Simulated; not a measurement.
# Nudged elastic band of Si₁₆B (part 1 of 2)

The run: nudged elastic band of Si₁₆B (defect cell, 17 atoms in the cell). Method and program: DFT LDA, scalar-relativistic, plane waves, PAW, PAW set soft_1, spin-polarised.

One setting was made poor on purpose. It belongs to a series of runs on one base structure; here: band between the two ends. Figures and captions count atoms from 1; the log counts them from 0 in places.

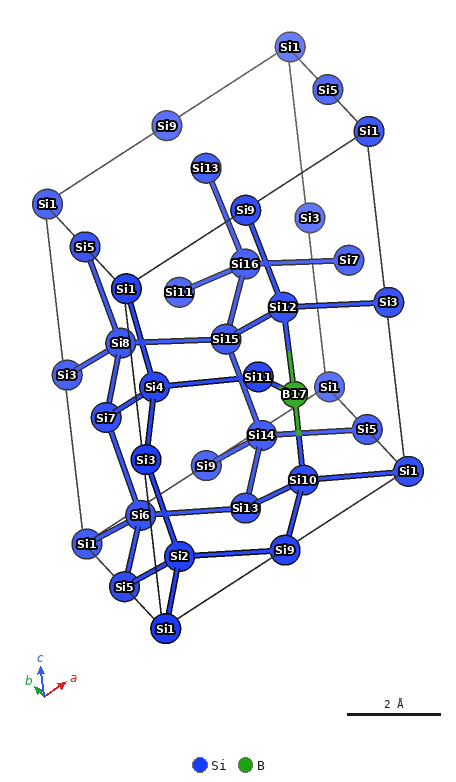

**Figure 1.** The input geometry (ball-and-stick view of the cell of the calculation, seen slightly off an axis; atoms are numbered from 1 in the order of the input). An atom can appear more than once, as a periodic image.

Input file:
```yaml
crystal:
  lattice:
    - [0.0, 5.43, 5.43]
    - [5.43, 0.0, 5.43]
    - [5.43, 5.43, 0.0]
  atoms:
    - { symbol: Si, position: [0.01254782, 0.00548527, -0.00805656] }
    - { symbol: Si, position: [0.13117496, 0.13220943, 0.11787887] }
    - { symbol: Si, position: [0.01211007, 0.00562362, 0.48918107] }
    - { symbol: Si, position: [0.11263661, 0.14061074, 0.6227912] }
    - { symbol: Si, position: [0.00549163, 0.5056348, -0.00601836] }
    - { symbol: Si, position: [0.13279892, 0.63245716, 0.11363312] }
    - { symbol: Si, position: [0.0123048, 0.51291954, 0.48689595] }
    - { symbol: Si, position: [0.13276217, 0.63249386, 0.62016939] }
    - { symbol: Si, position: [0.50459046, 0.0046169, -0.00463216] }
    - { symbol: Si, position: [0.64228419, 0.14173011, 0.10354165] }
    - { symbol: Si, position: [0.46966272, -0.02945077, 0.52982414] }
    - { symbol: Si, position: [0.64183277, 0.1416137, 0.61241064] }
    - { symbol: Si, position: [0.50585881, 0.51201847, -0.00790601] }
    - { symbol: Si, position: [0.63208642, 0.63119633, 0.11796611] }
    - { symbol: Si, position: [0.50584824, 0.51188017, 0.48924671] }
    - { symbol: Si, position: [0.63996267, 0.61349742, 0.62279274] }
    - { symbol: B, position: [0.64768924, 0.14852622, 0.35171771] }
magnetization:
  spin_polarized: true
basis:
  ecutwfc: 420.0
kpoints:
  mp_grid: { grid: [2, 2, 2] }
hamiltonian:
  xc: lda
  pseudopotentials: { kind: paw, paw: { folder: soft_1 } }
scf:
  occupations: { method: fermi_dirac, width: 0.05 }
  lower_state_search: "off"
  max_iter: 80
neb:
  images: 3
  f_tol: 0.05
  max_iterations: 50
  order_check: false
  spring: 0.05
  optimiser: fire
  final_atoms:
    - { symbol: Si, position: [-0.00677309, -0.00863916, 0.00413683] }
    - { symbol: Si, position: [0.111189, 0.11355359, 0.1371333] }
    - { symbol: Si, position: [-0.00668048, -0.00842557, 0.51028884] }
    - { symbol: Si, position: [0.11952618, 0.11933489, 0.63023202] }
    - { symbol: Si, position: [0.01004732, 0.4861062, 0.00118123] }
    - { symbol: Si, position: [0.11357733, 0.6183676, 0.13504661] }
    - { symbol: Si, position: [-0.00654419, 0.49285649, 0.50632881] }
    - { symbol: Si, position: [0.11391934, 0.6184745, 0.63156833] }
    - { symbol: Si, position: [0.48339997, 0.01316099, 0.001002] }
    - { symbol: Si, position: [0.62020307, 0.11143279, 0.13480815] }
    - { symbol: Si, position: [0.49295796, -0.00638122, 0.50629073] }
    - { symbol: Si, position: [0.62027229, 0.11189956, 0.63213881] }
    - { symbol: Si, position: [0.48371378, 0.4817092, 0.01361114] }
    - { symbol: Si, position: [0.6526307, 0.65608468, 0.09696946] }
    - { symbol: Si, position: [0.48398269, 0.4819471, 0.52218568] }
    - { symbol: Si, position: [0.61991991, 0.6200551, 0.63061063] }
    - { symbol: B, position: [0.47479443, 0.47741976, 0.27459439] }
```

Machine: 2 threads of Arm Neoverse V2, 24 GiB of memory available, shared host.

Launch command:
```bash
dft run input.yaml --threads 2 --pin off --max-ram 5120MiB --backend cpu --events-out ev --progress --plain --runs-dir out
```

What the program printed:
```
Warning: neb: disabling space-group detection — the band's intermediate images generally break the endpoint symmetry, so no spatial operation reduces the k-mesh or symmetrises the density, except that a semilocal band can use its path's symmetry ahead of convergence; time reversal is kept, so that k and −k are solved as one point where they differ and the mesh holds both, and exact exchange and, on two spinor components, a DFT+U term hold to it where the run has them: on two components no moment then forms, and a state that bears one, which a typed moment (crystal.atoms[].spin; refused beside efield: under a hybrid functional) reaches, can lie lower, under hf by electronvolts; crystal.symmetry.detect: false (a key that needs symmetry detection or time reversal refuses this as the deck is read) with time_reversal: false beside it drops time reversal too
Warning: [file] the record states the generating functional pbe (its physics header spells it `PBE`), which answers neither for hamiltonian.xc's functional nor for the lda family's — results may be inconsistent (PPs are generated against a specific XC)
Warning: [file] the record states the generating functional pbe (its physics header spells it `PBE`), which answers neither for hamiltonian.xc's functional nor for the lda family's — results may be inconsistent (PPs are generated against a specific XC)
Engine: dft, aarch64-unknown-linux-gnu
Pseudopotentials: kind: paw
Pseudopotential: Si, paw, valence charge 4, recommended cutoff 420 eV (normal), [file]
Pseudopotential: B, paw, valence charge 3, recommended cutoff 420 eV (normal), [file]
Functional definition: SPW92
  exchange = slater_x
  correlation = pw_c
parallel-image band execution: 2 concurrent image workers
NEB image 0
Crystal: 17 atoms, lattice volume = 320.206 Å³
Basis set: ecut = 420 eV, 6231 PW (Γ)
Bands: 51, of which v1, the nominal top of the filled ones, is band 34 counted from 1 (33 counted from 0)
Symmetry: 1 space group operations
k-points: 8
Non-local potential: Si, projectors of the file, l = 0: 2, l = 1: 2, l = 2: 1
Non-local potential: B, projectors of the file, l = 0: 2, l = 1: 2, l = 2: 1
PAW form: soft (Blöchl's): semilocal exchange-correlation on the pseudo side does not see the compensation charge
PAW frozen core: Si, regenerated for the run's functional, and the local potential with it (the file was generated under x = pbe(κ = 0.804, μ = 0.2195149727645171), c = pbe(β = 0.06672455060314922))
PAW frozen core: B, regenerated for the run's functional, and the local potential with it (the file was generated under x = pbe(κ = 0.804, μ = 0.2195149727645171), c = pbe(β = 0.06672455060314922))
PAW one-centre angular grid: Si, 110 points (default); XC on 64 Gauss nodes
PAW one-centre angular grid: B, 110 points (default); XC on 64 Gauss nodes
Initial density: superposition of atomic densities (chi_scale 0.1, normalization cell, long waves kept (reshape's long-wave potential 0.02 eV rms))
Initial wavefunctions: pseudopotential atomic-orbital guess
Functional: x = slater, c = lda
SCF iter   1: F=—  HF=-9886.815650 eV  |F-HF|=—  |Δ(HF+E_count)|=         —  Δρ=2.64e-2 (↑2.64e-2 ↓2.64e-2)  dr2=1.17e1  dr2_m=0.00e0  M=0.000 μB ∫|m|=0.000 μB  β_m=0.30  ethr=3.10e-3  ⟨swp⟩=10.9  Hψ=2595  notcnv=0  defer=12
preconditioner: auto → Resta (q_TF=auto, 2.102 Å⁻¹)  ε∞=5.3  [insulator: Δε(μ)=0.465 eV  Ē_g=8.178 eV  σ=0.050 eV  W_gap=0.61  n_scr=58 (ndim 8)  ℏωp=17.0 eV  f_vac=0.000  D(μ)=3.61/eV (n_scr^D=14)  ε∞_Penn≈5.3]
spin=Collinear: Resta preconditioning applied to the charge; magnetization (m = ρ↑ − ρ↓) channel mixes plain (no charge-response kernel on spin).
SCF iter   2: F=—  HF=-9884.992791 eV  |F-HF|=—  |Δ(HF+E_count)|=    1.82e0  Δρ=1.83e-2 (↑1.83e-2 ↓1.83e-2)  dr2=4.68e0  dr2_m=0.00e0  M=0.000 μB ∫|m|=0.000 μB  β_m=0.56  ethr=3.10e-3  ⟨swp⟩=3.1  Hψ=754  notcnv=0  defer=47
SCF iter   3: F=—  HF=-9883.598528 eV  |F-HF|=—  |Δ(HF+E_count)|=    1.39e0  Δρ=4.47e-3 (↑4.47e-3 ↓4.47e-3)  dr2=3.60e-1  dr2_m=0.00e0  M=0.000 μB ∫|m|=0.000 μB  β_m=0.61  ethr=3.10e-3  ⟨swp⟩=2.8  Hψ=707  notcnv=0  defer=47
SCF iter   4: F=—  HF=-9883.507806 eV  |F-HF|=—  |Δ(HF+E_count)|=   9.07e-2  Δρ=9.59e-4 (↑9.59e-4 ↓9.59e-4)  dr2=1.11e-2  dr2_m=0.00e0  M=0.000 μB ∫|m|=0.000 μB  β_m=0.81  ethr=5.38e-4  ⟨swp⟩=4.0  Hψ=751  notcnv=0  defer=60
SCF iter   5: F=—  HF=-9883.509713 eV  |F-HF|=—  |Δ(HF+E_count)|=   1.91e-3  Δρ=1.82e-4 (↑1.82e-4 ↓1.82e-4)  dr2=8.56e-4  dr2_m=0.00e0  M=0.000 μB ∫|m|=0.000 μB  β_m=0.82  ethr=1.66e-5  ⟨swp⟩=2.8  Hψ=559  notcnv=0  defer=60
SCF iter   6: F=—  HF=-9883.509707 eV  |F-HF|=—  |Δ(HF+E_count)|=   6.15e-6  Δρ=4.97e-5 (↑4.97e-5 ↓4.97e-5)  dr2=3.27e-5  dr2_m=0.00e0  M=0.000 μB ∫|m|=0.000 μB  β_m=0.91  ethr=1.28e-6  ⟨swp⟩=2.8  Hψ=570  notcnv=0  defer=60
SCF iter   7: F=—  HF=-9883.509682 eV  |F-HF|=—  |Δ(HF+E_count)|=   2.49e-5  Δρ=6.58e-6 (↑6.58e-6 ↓6.58e-6)  dr2=6.96e-7  dr2_m=0.00e0  M=0.000 μB ∫|m|=0.000 μB  β_m=0.94  ethr=4.87e-8  ⟨swp⟩=2.8  Hψ=672  notcnv=0  defer=60
SCF iter   8: F=-9883.509682 eV  HF=-9883.509682 eV  |F-HF|=1.31e-8  |Δ(HF+E_count)|=   3.88e-8  Δρ=1.32e-6 (↑1.32e-6 ↓1.32e-6)  dr2=3.97e-8  dr2_m=0.00e0  M=0.000 μB ∫|m|=0.000 μB  ethr=1.49e-10  ⟨swp⟩=5.0  Hψ=1302  notcnv=0
SCF 1 converged in 8 iterations: F = -9883.509682 eV  dr2 = 3.97e-8
  greatest PAW one-centre occupation: 0.651 electrons in one spin orbital (limit 2), on the Si atom at site 10 (counted from 0), in its partial waves of l = 0
NSCF: frozen V_eff on 8 k-points
NEB image 4
SCF iter   1: F=—  HF=-9886.799841 eV  |F-HF|=—  |Δ(HF+E_count)|=         —  Δρ=2.64e-2 (↑2.64e-2 ↓2.64e-2)  dr2=1.16e1  dr2_m=0.00e0  M=0.000 μB ∫|m|=0.000 μB  β_m=0.30  ethr=3.10e-3  ⟨swp⟩=11.1  Hψ=2587  notcnv=0  defer=7
preconditioner: auto → Resta (q_TF=auto, 2.102 Å⁻¹)  ε∞=5.3  [insulator: Δε(μ)=0.469 eV  Ē_g=8.177 eV  σ=0.050 eV  W_gap=0.62  n_scr=58 (ndim 8)  ℏωp=17.0 eV  f_vac=0.000  D(μ)=3.62/eV (n_scr^D=14)  ε∞_Penn≈5.3]
spin=Collinear: Resta preconditioning applied to the charge; magnetization (m = ρ↑ − ρ↓) channel mixes plain (no charge-response kernel on spin).
SCF iter   2: F=—  HF=-9884.988456 eV  |F-HF|=—  |Δ(HF+E_count)|=    1.81e0  Δρ=1.83e-2 (↑1.83e-2 ↓1.83e-2)  dr2=4.67e0  dr2_m=0.00e0  M=0.000 μB ∫|m|=0.000 μB  β_m=0.56  ethr=3.10e-3  ⟨swp⟩=3.2  Hψ=758  notcnv=0  defer=44
SCF iter   3: F=—  HF=-9883.598764 eV  |F-HF|=—  |Δ(HF+E_count)|=    1.39e0  Δρ=4.47e-3 (↑4.47e-3 ↓4.47e-3)  dr2=3.63e-1  dr2_m=0.00e0  M=0.000 μB ∫|m|=0.000 μB  β_m=0.61  ethr=3.10e-3  ⟨swp⟩=2.9  Hψ=714  notcnv=0  defer=44
SCF iter   4: F=—  HF=-9883.507536 eV  |F-HF|=—  |Δ(HF+E_count)|=   9.12e-2  Δρ=9.60e-4 (↑9.60e-4 ↓9.60e-4)  dr2=1.11e-2  dr2_m=0.00e0  M=0.000 μB ∫|m|=0.000 μB  β_m=0.81  ethr=5.42e-4  ⟨swp⟩=3.8  Hψ=751  notcnv=0  defer=60
SCF iter   5: F=—  HF=-9883.509434 eV  |F-HF|=—  |Δ(HF+E_count)|=   1.90e-3  Δρ=1.80e-4 (↑1.80e-4 ↓1.80e-4)  dr2=8.32e-4  dr2_m=0.00e0  M=0.000 μB ∫|m|=0.000 μB  β_m=0.82  ethr=1.66e-5  ⟨swp⟩=2.8  Hψ=557  notcnv=0  defer=60
SCF iter   6: F=—  HF=-9883.509423 eV  |F-HF|=—  |Δ(HF+E_count)|=   1.04e-5  Δρ=4.98e-5 (↑4.98e-5 ↓4.98e-5)  dr2=3.28e-5  dr2_m=0.00e0  M=0.000 μB ∫|m|=0.000 μB  β_m=0.91  ethr=1.24e-6  ⟨swp⟩=2.9  Hψ=604  notcnv=0  defer=60
SCF iter   7: F=—  HF=-9883.509410 eV  |F-HF|=—  |Δ(HF+E_count)|=   1.38e-5  Δρ=6.40e-6 (↑6.40e-6 ↓6.40e-6)  dr2=6.60e-7  dr2_m=0.00e0  M=0.000 μB ∫|m|=0.000 μB  β_m=0.94  ethr=4.89e-8  ⟨swp⟩=2.8  Hψ=645  notcnv=0  defer=60
SCF iter   8: F=-9883.509410 eV  HF=-9883.509410 eV  |F-HF|=1.38e-8  |Δ(HF+E_count)|=   4.49e-8  Δρ=1.32e-6 (↑1.32e-6 ↓1.32e-6)  dr2=4.12e-8  dr2_m=0.00e0  M=0.000 μB ∫|m|=0.000 μB  ethr=1.49e-10  ⟨swp⟩=5.0  Hψ=1311  notcnv=0
SCF 2 converged in 8 iterations: F = -9883.509410 eV  dr2 = 4.12e-8
  greatest PAW one-centre occupation: 0.650 electrons in one spin orbital (limit 2), on the Si atom at site 13 (counted from 0), in its partial waves of l = 0
NSCF: frozen V_eff on 8 k-points
NEB end point (image 0): max|allowed force component| = 8.728e-3 eV/Å (the criterion of neb.relax_end_points is 1.000e-2)
NEB end point (image 4): max|allowed force component| = 1.927e-2 eV/Å (the criterion of neb.relax_end_points is 1.000e-2)
NEB image 1
SCF iter   1: F=—  HF=-9885.889946 eV  |F-HF|=—  |Δ(HF+E_count)|=         —  Δρ=2.44e-2 (↑2.44e-2 ↓2.44e-2)  dr2=8.95e0  dr2_m=0.00e0  M=0.000 μB ∫|m|=0.000 μB  β_m=0.30  ethr=3.10e-3  ⟨swp⟩=11.0  Hψ=2554  notcnv=0  defer=15
preconditioner: auto → Resta (q_TF=auto, 2.102 Å⁻¹)  ε∞=5.4  [insulator: Δε(μ)=0.227 eV  Ē_g=8.108 eV  σ=0.050 eV  W_gap=0.54  n_scr=58 (ndim 8)  ℏωp=17.0 eV  f_vac=0.000  D(μ)=3.33/eV (n_scr^D=14)  ε∞_Penn≈5.4]
[...]
spin=Collinear: Resta preconditioning applied to the charge; magnetization (m = ρ↑ − ρ↓) channel mixes plain (no charge-response kernel on spin).
  greatest PAW one-centre occupation: 0.636 electrons in one spin orbital (limit 2), on the Si atom at site 10 (counted from 0), in its partial waves of l = 0
NEB image 2
preconditioner: auto → Kerker (q_TF=auto, 2.102 Å⁻¹)  [metal: Δε(μ)=0.017 eV  Ē_g=8.060 eV  σ=0.050 eV  W_gap=0.08  n_scr=58 (ndim 8)  ℏωp=17.0 eV  f_vac=0.000  D(μ)=7.30/eV (n_scr^D=58)]
spin=Collinear: Kerker preconditioning applied to the charge; magnetization (m = ρ↑ − ρ↓) channel mixes plain (no charge-response kernel on spin).
  greatest PAW one-centre occupation: 0.634 electrons in one spin orbital (limit 2), on the Si atom at site 8 (counted from 0), in its partial waves of l = 0
NEB image 3
preconditioner: auto → Resta (q_TF=auto, 2.102 Å⁻¹)  ε∞=5.4  [insulator: Δε(μ)=0.237 eV  Ē_g=8.108 eV  σ=0.050 eV  W_gap=0.56  n_scr=58 (ndim 8)  ℏωp=17.0 eV  f_vac=0.000  D(μ)=3.39/eV (n_scr^D=14)  ε∞_Penn≈5.4]
spin=Collinear: Resta preconditioning applied to the charge; magnetization (m = ρ↑ − ρ↓) channel mixes plain (no charge-response kernel on spin).
  greatest PAW one-centre occupation: 0.636 electrons in one spin orbital (limit 2), on the Si atom at site 13 (counted from 0), in its partial waves of l = 0
NEB iter   1: max|band force component| = 1.843e0 eV/Å  barrier→ = 0.4997 eV  barrier← = 0.4994 eV  Δτ_max = 0.0274 Å  (42 SCF iters)
  M     (μB):  +0.0000  +0.0000  +0.0000  +0.0000  +0.0000
  M_abs (μB):   0.0000   0.0000   0.0000   0.0000   0.0000
NEB image 1
Initial density: handed on by an earlier stage of this run
Initial wavefunctions: those handed on with the density
preconditioner: auto → Kerker (q_TF=auto, 2.102 Å⁻¹)  [metal: Δε(μ)=0.061 eV  Ē_g=7.919 eV  σ=0.050 eV  W_gap=0.28  n_scr=58 (ndim 8)  ℏωp=17.0 eV  f_vac=0.000  D(μ)=4.10/eV (n_scr^D=14)]
spin=Collinear: Kerker preconditioning applied to the charge; magnetization (m = ρ↑ − ρ↓) channel mixes plain (no charge-response kernel on spin).
  greatest PAW one-centre occupation: 0.635 electrons in one spin orbital (limit 2), on the Si atom at site 10 (counted from 0), in its partial waves of l = 0
NEB image 2
preconditioner: auto → Kerker (q_TF=auto, 2.102 Å⁻¹)  [metal: Δε(μ)=0.035 eV  Ē_g=7.897 eV  σ=0.050 eV  W_gap=0.17  n_scr=58 (ndim 8)  ℏωp=17.0 eV  f_vac=0.000  D(μ)=7.83/eV (n_scr^D=58)]
spin=Collinear: Kerker preconditioning applied to the charge; magnetization (m = ρ↑ − ρ↓) channel mixes plain (no charge-response kernel on spin).
NEB image 3
preconditioner: auto → Kerker (q_TF=auto, 2.102 Å⁻¹)  [metal: Δε(μ)=0.075 eV  Ē_g=7.919 eV  σ=0.050 eV  W_gap=0.34  n_scr=58 (ndim 8)  ℏωp=17.0 eV  f_vac=0.000  D(μ)=3.87/eV (n_scr^D=14)]
spin=Collinear: Kerker preconditioning applied to the charge; magnetization (m = ρ↑ − ρ↓) channel mixes plain (no charge-response kernel on spin).
  greatest PAW one-centre occupation: 0.635 electrons in one spin orbital (limit 2), on the Si atom at site 13 (counted from 0), in its partial waves of l = 0
NEB iter   2: max|band force component| = 1.530e0 eV/Å  barrier→ = 0.3312 eV  barrier← = 0.3310 eV  Δτ_max = 0.0502 Å  (18 SCF iters)
[... from here on the SCF iterations and repeated set-up lines of each step are left out, up to the last step ...]
NEB image 1
NEB image 2
NEB image 3
NEB iter   3: max|band force component| = 8.760e-1 eV/Å  barrier→ = 0.1156 eV  barrier← = 0.1153 eV  Δτ_max = 0.0635 Å  (20 SCF iters)
NEB image 1
NEB image 2
NEB image 3
NEB iter   4: max|band force component| = 2.538e-1 eV/Å  barrier→ = 0.0879 eV  barrier← = 0.0876 eV  CI = image 3  Δτ_max = 0.0012 Å  (19 SCF iters)
NEB image 1
NEB image 2
NEB image 3
NEB iter   5: max|band force component| = 2.314e-1 eV/Å  barrier→ = 0.0863 eV  barrier← = 0.0860 eV  CI = image 3  Δτ_max = 0.0024 Å  (11 SCF iters)
NEB image 1
NEB image 2
NEB image 3
NEB iter   6: max|band force component| = 1.924e-1 eV/Å  barrier→ = 0.0835 eV  barrier← = 0.0832 eV  CI = image 3  Δτ_max = 0.0035 Å  (11 SCF iters)
NEB image 1
NEB image 2
NEB image 3
NEB iter   7: max|band force component| = 1.638e-1 eV/Å  barrier→ = 0.0802 eV  barrier← = 0.0799 eV  CI = image 3  Δτ_max = 0.0044 Å  (14 SCF iters)
NEB image 1
NEB image 2
NEB image 3
NEB iter   8: max|band force component| = 1.287e-1 eV/Å  barrier→ = 0.0773 eV  barrier← = 0.0770 eV  CI = image 3  Δτ_max = 0.0052 Å  (14 SCF iters)
NEB image 1
NEB image 2
NEB image 3
NEB iter   9: max|band force component| = 9.005e-2 eV/Å  barrier→ = 0.0752 eV  barrier← = 0.0749 eV  CI = image 3  Δτ_max = 0.0057 Å  (15 SCF iters)
NEB image 1
NEB image 2
NEB image 3
NEB iter  10: max|band force component| = 1.470e-1 eV/Å  barrier→ = 0.0740 eV  barrier← = 0.0738 eV  CI = image 3  Δτ_max = 0.0064 Å  (14 SCF iters)
NEB image 1
NEB image 2
NEB image 3
NEB iter  11: max|band force component| = 1.977e-1 eV/Å  barrier→ = 0.0734 eV  barrier← = 0.0731 eV  CI = image 3  Δτ_max = 0.0010 Å  (15 SCF iters)
NEB image 1
NEB image 2
NEB image 3
NEB iter  12: max|band force component| = 1.822e-1 eV/Å  barrier→ = 0.0729 eV  barrier← = 0.0726 eV  CI = image 3  Δτ_max = 0.0019 Å  (11 SCF iters)
NEB image 1
NEB image 2
NEB image 3
NEB iter  13: max|band force component| = 1.527e-1 eV/Å  barrier→ = 0.0721 eV  barrier← = 0.0718 eV  CI = image 3  Δτ_max = 0.0027 Å  (11 SCF iters)
NEB image 1
NEB image 2
NEB image 3
NEB iter  14: max|band force component| = 1.223e-1 eV/Å  barrier→ = 0.0712 eV  barrier← = 0.0709 eV  CI = image 3  Δτ_max = 0.0032 Å  (11 SCF iters)
NEB image 1
NEB image 2
NEB image 3
NEB iter  15: max|band force component| = 1.016e-1 eV/Å  barrier→ = 0.0703 eV  barrier← = 0.0700 eV  CI = image 3  Δτ_max = 0.0035 Å  (12 SCF iters)
NEB image 1
NEB image 2
NEB image 3
NEB iter  16: max|band force component| = 8.016e-2 eV/Å  barrier→ = 0.0695 eV  barrier← = 0.0693 eV  CI = image 3  Δτ_max = 0.0035 Å  (12 SCF iters)
NEB image 1
NEB image 2
NEB image 3
NEB iter  17: max|band force component| = 6.208e-2 eV/Å  barrier→ = 0.0689 eV  barrier← = 0.0686 eV  CI = image 3  Δτ_max = 0.0039 Å  (12 SCF iters)
NEB image 1
NEB image 2
NEB image 3
NEB iter  18: max|band force component| = 6.677e-2 eV/Å  barrier→ = 0.0681 eV  barrier← = 0.0678 eV  CI = image 3  Δτ_max = 0.0045 Å  (13 SCF iters)
NEB image 1
NEB image 2
NEB image 3
NEB iter  19: max|band force component| = 7.327e-2 eV/Å  barrier→ = 0.0671 eV  barrier← = 0.0668 eV  CI = image 3  Δτ_max = 0.0050 Å  (13 SCF iters)
NEB image 1
NEB image 2
NEB image 3
```

Timing: the LDA path search behind this (17 atoms in its input) took 3.9 min of wall time on 2 threads of Arm Neoverse V2. The machine was shared, and the program was a development build.
